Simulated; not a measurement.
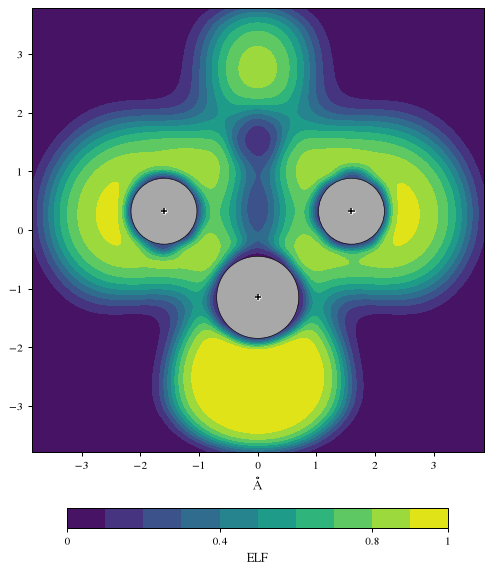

The ELF on a plane through atoms (crosses mark nuclei in the plane; grey discs cover the cores).

These are results of RKS PBE0-D4/def2-TZVP, not measurements.

Candidates:
A. C2H5F3NTa
B. S2Si2
C. H6Si8

**Which candidate gave the map?**

Candidate B: S2Si2 on the plane of atoms S3, Si1 and S4, which holds Si and S. Si–S (2.17 Å): the ELF peaks at about 0.85 between the atoms; localised, covalent bonding.

Timing: 3 timed runs behind this (PBE0-D4/def2-TZVP single point) took 1.4 to 23 s of wall time each, on 4 threads of Arm Neoverse V1 or Arm Neoverse V2. Shared hosts; development build.
